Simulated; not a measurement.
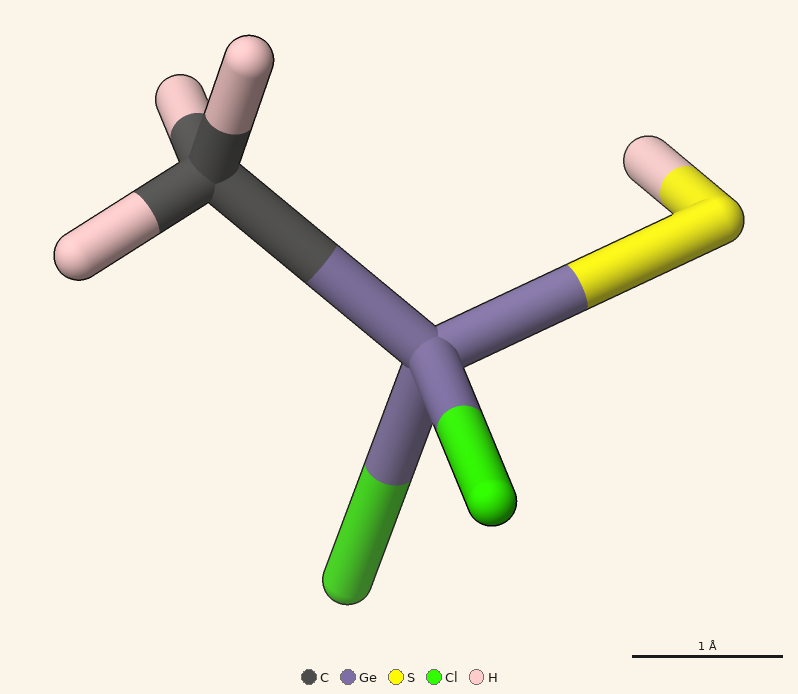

The picture shows the input geometry.

Input file:

```yaml
crystal:
  periodic: [false, false, false]
  atoms:
    - {symbol: C, position_ang: [-1.271443, -0.195320, 0.101344]}
    - {symbol: Ge, position_ang: [0.540638, 0.212510, -0.429708]}
    - {symbol: S, position_ang: [2.123609, -0.946258, 0.577107]}
    - {symbol: Cl, position_ang: [0.805302, -0.208513, -2.513756]}
    - {symbol: Cl, position_ang: [0.874003, 2.316087, -0.129886]}
    - {symbol: H, position_ang: [-1.465680, -1.252589, -0.077634]}
    - {symbol: H, position_ang: [-1.396155, 0.029458, 1.160843]}
    - {symbol: H, position_ang: [-1.958136, 0.414955, -0.485045]}
    - {symbol: H, position_ang: [1.836361, -0.416530, 1.779533]}
basis:
  gaussian: {orbitals: "6-31G*"}
hamiltonian: {xc: {name: BLYP}}
md: {timestep: 1 fs, n_steps: 20, ensemble: nvt_langevin, temperature: 700, initial_velocities: maxwell_boltzmann, friction: 0.01, seed: 694}
```

It was started with:

```sh
dft run in.yaml --threads 4 --pin off --events-out ev --progress --plain --max-ram 10444MiB
```

Result (its end):

```
mean field -93495.68697432 eV, -3435.9031226535 hartree, gradient 1.6e-5 eV, S^2 0.000000; 1 other end points of the search recorded, 0 dependent functions left out
the calculation of the forces begins
reference -93495.68732818 eV, -3435.9031356574 hartree; 46, 46 occupied and 69, 69 virtual orbitals, 1370 factors
md step    20: t =    20.00 fs  T =   515.9 K  F+E_penalty+E_count = -93495.68697432 eV  E_kin = 0.600195 eV  (28 SCF iters)
Total energy: -93495.68732818 eV, -3435.9031356574 hartree
Atom 0 at    -1.305814    -0.244816     0.102818 Å, force     0.815652     1.376522    -0.142351 eV/Å
Atom 1 at     0.546378     0.208948    -0.429403 Å, force    -0.556789     0.488457     0.237711 eV/Å
Atom 2 at     2.128051    -0.994090     0.494489 Å, force     0.035756    -0.469917     1.824674 eV/Å
Atom 3 at     0.884634    -0.182774    -2.530205 Å, force    -0.020697    -0.000249    -0.709007 eV/Å
Atom 4 at     0.903385     2.371108    -0.076746 Å, force    -0.062321     0.037005    -0.011236 eV/Å
Atom 5 at    -1.532763    -1.146149    -0.384479 Å, force    -0.731093    -1.276430    -1.427394 eV/Å
Atom 6 at    -1.353717    -0.510565     1.130243 Å, force     0.098057     0.184409     1.534008 eV/Å
Atom 7 at    -1.931239     0.624645    -0.129243 Å, force    -0.274043    -0.232561    -0.108775 eV/Å
Atom 8 at     1.513417    -0.898482     1.790257 Å, force     0.695478    -0.107235    -1.197630 eV/Å
Dipole moment:    -0.511369    -0.329666     0.452271 e Å
```

The run converged.

Time and hardware: the run behind this (9 atoms in its input) took 16 s (wall time) on 4 threads of Intel Xeon 6975P-C. The host was shared, so the time is rough. The program was a development build.
